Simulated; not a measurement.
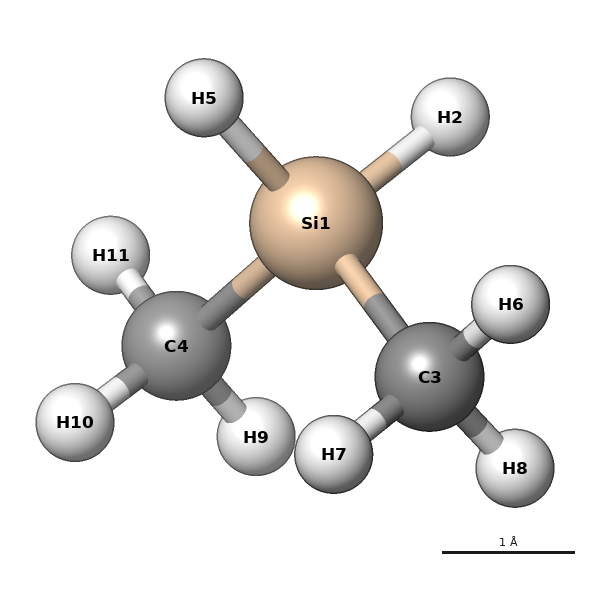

Atoms carry their numbers in the input. The geometry was computed by an optimisation with PBE0-D4/def2-TZVP.

### What is the geometry at C3?

C3 has 4 neighbours (Si1 at 1.87, H6 at 1.09, H7 at 1.09, H8 at 1.09 Å); the arrangement is tetrahedral.

### What is the geometry at Si1?

Si1 has 4 neighbours (H2 at 1.49, C3 at 1.87, C4 at 1.87, H5 at 1.49 Å); the arrangement is tetrahedral.

Cost: the PBE0-D4/def2-TZVP relaxation behind this (11 atoms in its input) needed 6.5 s (wall time) on 8 threads of Intel Xeon at 2.5 GHz. The host was shared, so the time is rough. The program was a development build.
